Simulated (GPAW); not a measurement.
# Charge redistribution in NbC

NbC in the cubic space group Fm3̄m; a = 4.479 Å. The map shows the electron density less that of free, spherical, neutral atoms set at the same places, in a plane through a Nb atom and its nearest C neighbour. It comes from a PBE density from GPAW (a 550 eV cutoff and 9 × 9 × 9 k-points). The geometry is the one relaxed with PBE. Red marks more electrons than in the free atoms, blue fewer; grey discs hide the 0.65 Å about each nucleus in or near the plane.

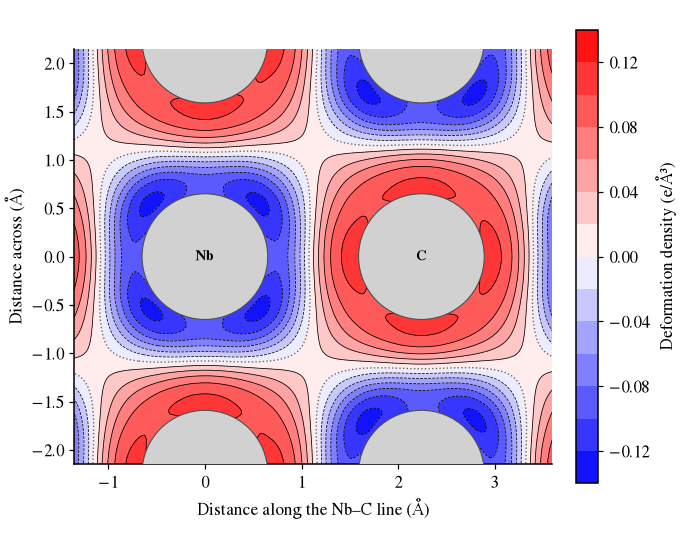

Nb and C are 2.24 Å apart. Along the line between them the deformation density peaks 0.71 Å from C, at 0.112 e/Å³; halfway it is 0.022 e/Å³. A shell of extra density surrounds C, while Nb is ringed by a deficit. Counted over the region closer to an atom than to any other, the charges are C −0.63 e and Nb +0.63 e (positive where electrons were lost). In the whole cell, more than half an ångström from the nuclei, the deformation density runs from −0.149 to 0.113 e/Å³.

Values given without a source come from calculations.

The run (GPAW, SCF and density, PBE, NbC, 2 atoms, k-mesh 9×9×9, cutoff 550 eV) took 5.9 s on 4 MPI ranks of Arm Neoverse V2, shared host.
